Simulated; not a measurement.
Single-point calculation, with input and output: GaSb

- system: GaSb (4 atoms in the cell)
- method: density functional or hybrid calculation with the settings of its input, plane waves

The structure was built on a prototype by a generator. The geometry comes from this level: r2SCAN.

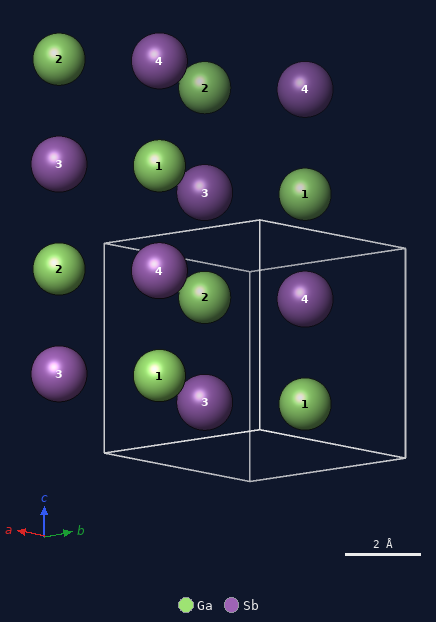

Fig. 1: The structure (spheres-only view of the cell of the calculation, repeated 2 × 1 × 2, seen at an oblique angle; atoms are numbered from 1 in the order of the input).

## Input file
```yaml
crystal:
  lattice:
    - [4.6886257806, 0.0, 0.0]
    - [-2.3443128903, 4.0604690349, 0.0]
    - [0.0, 0.0, 5.9148461418]
  atoms:
    - { symbol: Ga, position: [0.3333333333, 0.6666666667, 0.25] }
    - { symbol: Ga, position: [0.6666666667, 0.3333333333, 0.75] }
    - { symbol: Sb, position: [0.6666666667, 0.3333333333, 0.25] }
    - { symbol: Sb, position: [0.3333333333, 0.6666666667, 0.75] }
kpoints:
  mp_grid: { grid: [6, 6, 2] }
hamiltonian:
  xc: { exchange: pbe, correlation: pbe, exx: { coeff: 1.5, omega: 0.3 } }
scf:
  occupations: { method: fermi_dirac, width: 0.02 }
  n_extra_bands: 5
output:
  forces: true
  stress: true
  eigenvalues: true
```

Launch command:
```bash
dft run input.yaml --threads 4 --pin off --max-ram 3686MiB --backend cpu --events-out ev --progress --plain --runs-dir out
```

## The program's output
```
Error: invalid value for `hamiltonian.xc.exx.coeff`: must be finite and in (0, 1]; got 1.5
```

## Outcome

```json
{"quantity": "outcome", "value": "refused by the program"}
{"quantity": "space group (tolerance 0.01 Å)", "value": "P6₃/mmc (194)"}
{"quantity": "hardware", "value": "4 threads of Arm Neoverse V1, 24 GiB of memory available, shared host"}
```

## What went wrong

Some settings of this run were drawn to be unusual or wrong. The program refused the input: “invalid value for `hamiltonian.xc.exx.coeff`: must be finite and in (0, 1]; got 1.5”

Timing: the run behind this (4 atoms in its input) lasted 0.03 s of wall time on 4 threads of Arm Neoverse V1. The machine was shared, so the time is rough. The program was a development build.
